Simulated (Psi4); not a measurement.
# CC2/pcSseg-2 run of LiH (SMILES [LiH])

Aim: the energy change on altering one bond length of LiH at CC2/pcSseg-2, from 2 runs. 

Program for the calculation: Psi4 1.11.

4 further runs of the same task are left out: 4 set aside as unsound or not needed.

## 1. The structure to begin with

LiH has 2 atoms, charge 0, and is taken as a singlet. As SMILES, `[LiH]`. Geometry: the measured bond length.

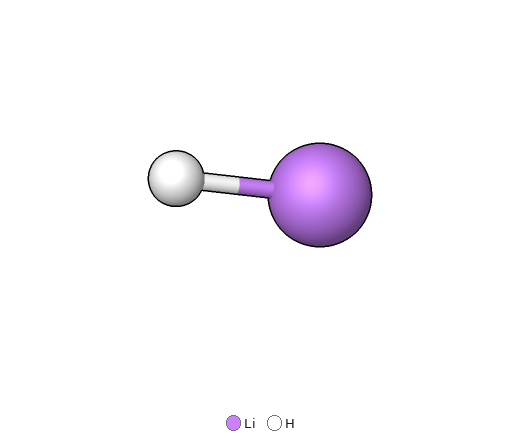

The structure, seen from a chosen angle (lithium purple, hydrogen white).

## 2. Vibrational wavenumbers at CC2/pcSseg-2

calc.py

```python
import psi4

psi4.set_memory(1600000000)
psi4.set_num_threads(1)
psi4.set_output_file('psi4.out', False)

molecule = psi4.geometry("""
Li
H 1 1.5957
symmetry c1
""")

psi4.set_options({
    'scf_type': 'pk',
    't': 200.0,
    'rotational_symmetry_number': 1,
})

result, w = psi4.frequencies('cc2/pcSseg-2', molecule=molecule, return_wfn=True)
print(f'cc2/pcSseg-2 energy: {result:.10f} Eh')
print('wavenumbers / cm^-1:', w.frequencies().np.round(1))
for k in ('ZPVE', 'ENTHALPY', 'GIBBS FREE ENERGY'):
    print(f'{k}: {psi4.variable(k):.8f} Eh')
for k, v in sorted(psi4.core.scalar_variables().items()):
    print(f'{k:45s} {v:18.10f}')
```

Launch:

```console
$ python calc.py
```

psi4.out:

```text
[...]
  Running in c1 symmetry.
[...]
  Nuclear repulsion =    0.994881012727956
[...]
  Multiplicity = 1
[...]
  Nalpha       = 2
  Nbeta        = 2
[...]
    Number of basis functions: 35
[...]
   @RHF iter   1:    -7.97237162279081   -2.68672e-01   3.17275e-03 ADIIS/DIIS
[...]
      * MP2 total energy                      =   -8.039368650969177
[...]
      * MP2 total energy                      =   -8.039368640815828
[...]
      * MP2 total energy                      =   -8.039368640815825
[...]
      * MP2 total energy                      =   -8.039368640815823
[...]
      * MP2 total energy                      =   -8.039356229608474
[...]
   @RHF iter  10:    -7.98539925892354   -1.77636e-15   2.42985e-11 DIIS
[...]
    Orbital Energies [Eh]
    ---------------------
    Doubly Occupied:
       1A     -2.449469     2A     -0.301899
    Virtual:
       3A      0.001278     4A      0.056766     5A      0.056766
       6A      0.098313     7A      0.154246     8A      0.255969
       9A      0.255969    10A      0.293815    11A      0.466326
      12A      0.723506    13A      0.723506    14A      0.750403
      15A      0.750403    16A      0.947164    17A      0.969064
      18A      1.041289    19A      1.041289    20A      1.238077
      21A      1.238077    22A      1.526306    23A      2.070196
      24A      3.562859    25A      4.252162    26A      4.252162
[...]
  @RHF Final Energy:    -7.98539925892354
   => Energetics <=
    Nuclear Repulsion Energy =              0.9966414160258492
    One-Electron Energy =                 -12.4613442723506598
    Two-Electron Energy =                   3.4793035974012714
    Total Energy =                         -7.9853992589235396
[...]
 Multipole Moments:
 ------------------------------------------------------------------------------------
     Multipole            Electronic (a.u.)      Nuclear  (a.u.)        Total (a.u.)
 ------------------------------------------------------------------------------------
 L = 1.  Multiply by 2.5417464519 to convert [e a0] to [Debye]
 Dipole X            :          0.0000000            0.0000000            0.0000000
 Dipole Y            :          0.0000000            0.0000000            0.0000000
 Dipole Z            :         -3.8549034            1.4977823           -2.3571211
 Magnitude           :                                                    2.3571211
[...]
      * MP2 total energy                      =   -8.039379214609161
[...]
  ==> Harmonic Vibrational Analysis <==
[...]
  Freq [cm^-1]                1399.8840
[...]
  IR activ [km/mol]            256.8280
[...]
  Total E_0, Enthalpy at 0 [K]                                                           -8.03633950 [Eh]
[...]
  Total H, Enthalpy at  200.00 [K]                                                       -8.03412246 [Eh]
[...]
  Total G, Gibbs energy at  200.00 [K]                                                   -8.04623420 [Eh]
[...]
```

Wall time 28 s (1 thread of AMD EPYC 7R43 (Zen 3), shared host); peak memory 0.22 GiB.

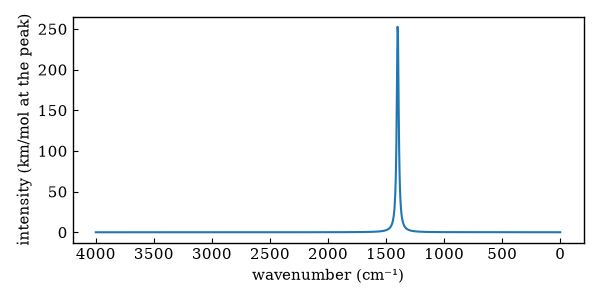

Harmonic infrared spectrum, unscaled, lines broadened by 10 cm⁻¹.

## 3. The distorted shape: the energy at CC2/pcSseg-2

input.inp

```
memory 1600 MB

molecule mol {
  0 1
  Li
  H 1 r2

  r2 = 1.567275
  symmetry c1
}

set {
  scf_type pk
  t 200.0
}

E, wfn = energy("cc2/pcSseg-2", return_wfn=True)
print_variables()
```

Launch:

```console
$ psi4 -i input.inp -o input.out -n 1
```

input.out:

```text
[...]
  Running in c1 symmetry.
[...]
  Nuclear repulsion =    1.012924746461215
[...]
  Multiplicity = 1
[...]
  Nalpha       = 2
  Nbeta        = 2
[...]
    Number of basis functions: 35
[...]
   @RHF iter   1:    -7.97234644707886   -2.67956e-01   3.20025e-03 DIIS/ADIIS
[...]
   @RHF iter   8:    -7.98524326368825   -1.73905e-12   1.91319e-09 DIIS
[...]
    Orbital Energies [Eh]
    ---------------------
    Doubly Occupied:
       1A     -2.447114     2A     -0.303274
    Virtual:
       3A      0.001778     4A      0.057107     5A      0.057107
       6A      0.098082     7A      0.155045     8A      0.256640
       9A      0.256640    10A      0.295484    11A      0.467085
      12A      0.724797    13A      0.724797    14A      0.751552
      15A      0.751552    16A      0.942971    17A      0.974694
      18A      1.042490    19A      1.042490    20A      1.245499
      21A      1.245499    22A      1.519900    23A      2.063037
      24A      3.552396    25A      4.252720    26A      4.252720
[...]
  @RHF Final Energy:    -7.98524326368825
   => Energetics <=
    Nuclear Repulsion Energy =              1.0129247464612146
    One-Electron Energy =                 -12.4955614069933798
    Two-Electron Energy =                   3.4973933968439188
    Total Energy =                         -7.9852432636882469
[...]
 Multipole Moments:
 ------------------------------------------------------------------------------------
     Multipole            Electronic (a.u.)      Nuclear  (a.u.)        Total (a.u.)
 ------------------------------------------------------------------------------------
 L = 1.  Multiply by 2.5417464519 to convert [e a0] to [Debye]
 Dipole X            :         -0.0000000            0.0000000           -0.0000000
 Dipole Y            :          0.0000000            0.0000000            0.0000000
 Dipole Z            :         -3.8077650            1.4737046           -2.3340604
 Magnitude           :                                                    2.3340604
[...]
      * MP2 total energy                      =   -8.039386772345406
[...]
```

Run time: 4.5 s. Hardware: 1 thread of AMD EPYC 7R43 (Zen 3), shared host; peak memory 0.19 GiB.

## 4. Outcome

Level: CC2/pcSseg-2.

```
                                                           quantity             value
                     first shape: ground-state or mean-field energy       -8.03953 Eh
                                    first shape: correlation energy         -54.1 mEh
                                   first shape: harmonic wavenumber         1400 cm⁻¹
                                     first shape: zero-point energy        8.4 kJ/mol
first shape: ideal-gas entropy at 200 K (symmetry number 1 as used)  38.0 cal/(mol K)
                 distorted shape: ground-state or mean-field energy       -8.03954 Eh
               distorted shape: HOMO energy (Hartree–Fock orbitals)          -8.25 eV
               distorted shape: LUMO energy (Hartree–Fock orbitals)           0.05 eV
             distorted shape: HOMO–LUMO gap (Hartree–Fock orbitals)           8.30 eV
                                distorted shape: correlation energy         -54.3 mEh
                                     distorted shape: T1 diagnostic             0.006
 energy change with the Li1–H2 bond shortened from 1.596 to 1.567 Å          0.000 eV
```

In words: With the Li1–H2 bond shortened from 1.596 to 1.567 Å the energy falls by 0.00 eV (0.0 kcal/mol). The first shape isn't relaxed at this level, so the change isn't measured from a minimum. The one mode (first shape) is real. The vibrations (first shape) are taken at a shape not relaxed at this level, so they aren't the harmonic values of a minimum.
